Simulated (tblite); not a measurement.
# C2H6SSi (SMILES SC1C[SiH2]1) at GFN2-xTB

What is the energy change on altering one bond length of C2H6SSi at GFN2-xTB? 

Program for the calculation: tblite 0.8.0.

20 further runs of the same task are left out: 20 set aside as unsound or not needed.

## 1. The system as given

The species is C2H6SSi (10 atoms), meant as a singlet with charge 0. As SMILES, `SC1C[SiH2]1`. The shape was relaxed beforehand at GFN2-xTB. This is one conformer, not always the lowest.

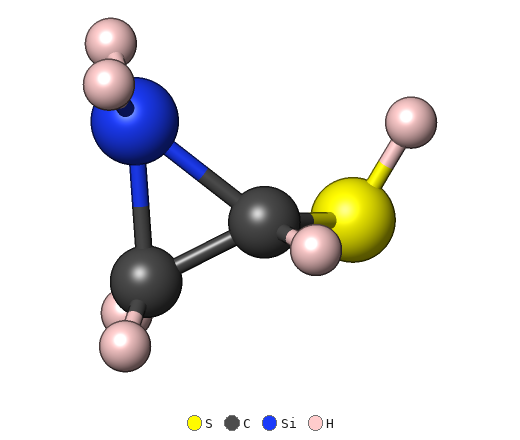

The structure, seen from a chosen angle (sulfur yellow, carbon dark grey, silicon blue, hydrogen pink).

## 2. The harmonic vibrations at GFN2-xTB

The input, start.xyz:

```xyz
10

S     -1.721193     0.389740    -1.180028
C     -0.091328     0.556963    -0.410751
C      0.811779    -0.669618    -0.544055
Si     0.312306    -0.302696     1.232487
H     -2.364558     1.227188    -0.366706
H      0.356464     1.504888    -0.686096
H      1.813731    -0.477101    -0.903280
H      0.366978    -1.515720    -1.050020
H     -0.746087    -1.096588     1.821443
H      1.261899     0.382943     2.087017
```

The input, job.py:

```python
# GFN2-xTB harmonic vibrations
import json
import numpy as np
from tblite.interface import Calculator
from tblite.interface import symbols_to_numbers
from ase.data import atomic_masses

symbols = list(map(str, np.loadtxt("start.xyz", skiprows=2, usecols=0, dtype=str, ndmin=1)))
numbers = np.array(symbols_to_numbers(symbols))
positions = np.loadtxt("start.xyz", skiprows=2, usecols=(1, 2, 3), ndmin=2) / 0.52917721

calc = Calculator("GFN2-xTB", numbers, positions, charge=0, uhf=0)
calc.set("verbosity", 0)
calc.set("accuracy", 0.01)
wfn = calc.singlepoint()
h = 0.005  # bohr
n = positions.size
H, D = np.zeros((n, n)), np.zeros((n, 3))
for a in range(n):
    g, d = [], []
    for sign in (1, -1):
        x = positions.ravel().copy()
        x[a] += sign * h
        calc.update(x.reshape(-1, 3))
        y = calc.singlepoint()
        g.append(y.get('gradient').ravel())
        d.append(y.get('dipole'))
    H[a], D[a] = (g[0] - g[1]) / (2 * h), (d[0] - d[1]) / (2 * h)
mass = np.repeat(atomic_masses[numbers], 3)
H = (H + H.T) / 2 / np.sqrt(np.outer(mass, mass))
# project out translations and rotations
com = positions - atomic_masses[numbers] @ positions / atomic_masses[numbers].sum()
T = [np.tile(v, len(numbers)) for v in np.eye(3)] + [np.cross(com, v).ravel() for v in np.eye(3)]
U, sv, _ = np.linalg.svd((np.array(T) * np.sqrt(mass)).T)
Q = U[:, (sv > 1e-3 * sv.max()).sum():]
w, V = np.linalg.eigh(Q.T @ H @ Q)
freq = np.sign(w) * np.sqrt(np.abs(w)) * 5140.487
inten = (((Q @ V).T / np.sqrt(mass)) @ D) ** 2
inten = inten.sum(axis=1) * 974.88
print(f"E = {wfn.get('energy'):.8f} Eh, max gradient {np.abs(wfn.get('gradient')).max():.2e} Eh/bohr")
print("mode   frequency/cm^-1   IR/(km/mol)")
for i, (v, s) in enumerate(zip(freq, inten), 1):
    print(f"{i:4d} {v:14.2f} {s:14.3f}")
zpe = freq[freq > 0].sum() / 2 / 219474.63
print(f"imaginary modes: {(freq < -10).sum()}, zero-point energy {zpe:.6f} Eh = {zpe * 27.211386:.4f} eV")
out = {k: np.asarray(wfn.get(k)).tolist() for k in ("energy", "gradient", "charges", "dipole", "orbital-energies", "orbital-occupations")}
out.update(symbols=symbols, positions=(positions * 0.529177210903).tolist(), frequencies=freq.tolist(), intensities=inten.tolist(), zpe=zpe)
json.dump(out, open("results.json", "w"))
```

Command:

```
$ python job.py
```

Standard output:

```text
E = -12.24830309 Eh, max gradient 2.67e-05 Eh/bohr
mode   frequency/cm^-1   IR/(km/mol)
   1         141.03         45.124
   2         166.87          1.217
   3         277.03          1.829
   4         416.15          0.153
   5         461.80         45.897
   6         527.85        130.748
   7         619.12         11.422
   8         708.62         61.319
   9         719.69        112.548
  10         725.40          9.617
  11         767.75         43.634
  12         842.44         32.358
  13         941.90         18.041
  14        1033.00         36.030
  15        1062.90          8.703
  16        1104.67         21.044
  17        1197.95          7.678
  18        1427.79          4.203
  19        2376.61        193.661
  20        2398.19        326.082
  21        2412.01        135.923
  22        3000.09         23.471
  23        3055.30         12.405
  24        3068.53         19.974
imaginary modes: 0, zero-point energy 0.067098 Eh = 1.8258 eV
```

Run time: 1.1 s. Hardware: 1 thread of AMD EPYC (Zen 3), shared host.

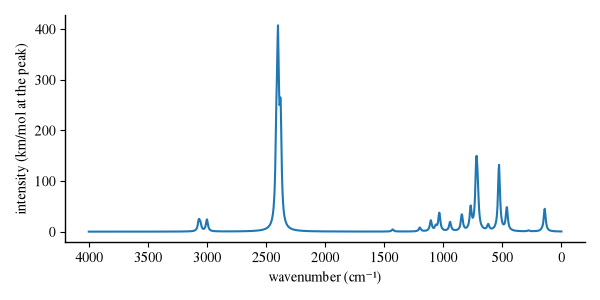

Harmonic infrared spectrum, unscaled, lines broadened by 10 cm⁻¹.

## 3. The distorted shape: energy and gradient at GFN2-xTB

The input, run.py:

```python
import json
import numpy as np
from tblite.interface import Calculator

symbols = ["S", "C", "C", "Si", "H", "H", "H", "H", "H", "H"]
numbers = np.array([16, 6, 6, 14, 1, 1, 1, 1, 1, 1])
positions = np.array([
    [-1.193391, 0.775979, -1.465529],
    [0.439919, 0.950959, -0.704409],
    [1.343629, -0.275131, -0.837689],
    [0.843189, 0.091119, 0.938711],
    [-1.831581, 1.627689, -0.663119],
    [0.883999, 1.899179, -0.984299],
    [2.346819, -0.079731, -1.192859],
    [0.902709, -1.120661, -1.347569],
    [-0.750620, -1.091750, 1.819870],
    [1.796739, 0.770949, 1.793431],
]) / 0.52917721

calc = Calculator("GFN2-xTB", numbers, positions, charge=0, uhf=0)
calc.set("verbosity", 0)
calc.set("accuracy", 0.1)
calc.add("spin-polarization", 1.0)
wfn = calc.singlepoint()

print(f"Total energy: {wfn.get('energy') * 2625.4996:.8f} kJ/mol")
eps = np.atleast_2d(wfn.get("orbital-energies")) * 27.211386
occ = np.atleast_2d(wfn.get("orbital-occupations"))
filled = occ.sum(axis=0) if eps.shape[0] == 1 else occ[0]
homo = np.nonzero(filled > 0.5)[0].max()
print(f"HOMO {eps[0, homo]:.4f} eV")
if homo + 1 < eps.shape[1]:
    print(f"LUMO {eps[0, homo + 1]:.4f} eV, gap {eps[0, homo + 1] - eps[0, homo]:.4f} eV")
mu = wfn.get("dipole") * 2.541746
print(f"|mu|: {np.linalg.norm(mu):.4f} D, components " + " ".join(f"{c:.4f}" for c in mu))
q = wfn.get("charges")
g = wfn.get("gradient")
print("atom     charge      dE/dx        dE/dy        dE/dz   (Eh/bohr)")
for i, s in enumerate(symbols):
    print(f"{s:<2}{i + 1:<3} {q[i]:9.4f} {g[i, 0]:12.7f} {g[i, 1]:12.7f} {g[i, 2]:12.7f}")
print(f"gradient norm {np.linalg.norm(g):.6f} Eh/bohr")
out = {k: np.asarray(wfn.get(k)).tolist() for k in ("energy", "gradient", "charges", "dipole", "orbital-energies", "orbital-occupations")}
out.update(symbols=symbols, positions=(positions * 0.529177210903).tolist())
json.dump(out, open("results.json", "w"))
```

Command:

```
$ python run.py
```

Standard output:

```text
Total energy: -31997.73112889 kJ/mol
HOMO -9.5390 eV
LUMO -7.1868 eV, gap 2.3523 eV
|mu|: 3.6565 D, components 2.7533 1.3216 2.0105
atom     charge      dE/dx        dE/dy        dE/dz   (Eh/bohr)
S 1     -0.3004   -0.0000604   -0.0005034    0.0010197
C 2     -0.0587    0.0052836   -0.0013340   -0.0026179
C 3     -0.1427   -0.0007684    0.0048322   -0.0022706
Si4      0.4476    0.0357967    0.0266380   -0.0165826
H 5      0.1489   -0.0001818    0.0004806   -0.0002047
H 6      0.0205    0.0000177   -0.0010792    0.0001129
H 7      0.0329   -0.0009524    0.0005438    0.0003996
H 8      0.0449    0.0002276   -0.0002566    0.0003737
H 9     -0.1534   -0.0414312   -0.0311465    0.0227741
H 10    -0.0395    0.0020686    0.0018253   -0.0030041
gradient norm 0.074552 Eh/bohr
```

Run time: 0.37 s. Hardware: 1 thread of AMD EPYC (Zen 3), shared host.

## 4. What came out

At GFN2-xTB:

| quantity | value |
| --- | --- |
| first shape: total energy | -12.24830 Eh |
| first shape: dipole moment | 3.12 D |
| first shape: HOMO energy | -9.43 eV |
| first shape: LUMO energy | -6.10 eV |
| first shape: HOMO–LUMO gap | 3.33 eV |
| first shape: largest force on an atom | 0.002 eV/Å |
| first shape: lowest harmonic wavenumber | 141 cm⁻¹ |
| first shape: highest harmonic wavenumber | 3069 cm⁻¹ |
| first shape: zero-point energy | 176.2 kJ/mol |
| distorted shape: total energy | -12.18729 Eh |
| distorted shape: dipole moment | 3.66 D |
| distorted shape: HOMO energy | -9.54 eV |
| distorted shape: LUMO energy | -7.19 eV |
| distorted shape: HOMO–LUMO gap | 2.35 eV |
| distorted shape: largest force on an atom | 2.911 eV/Å |
| energy change with the Si4–H9 bond stretched from 1.448 to 2.172 Å | 1.660 eV |

**Reading.** With the Si4–H9 bond stretched from 1.448 to 2.172 Å the energy rises by 1.66 eV (38 kcal/mol). All 24 modes (first shape) are real, so the shape is a minimum at this level.
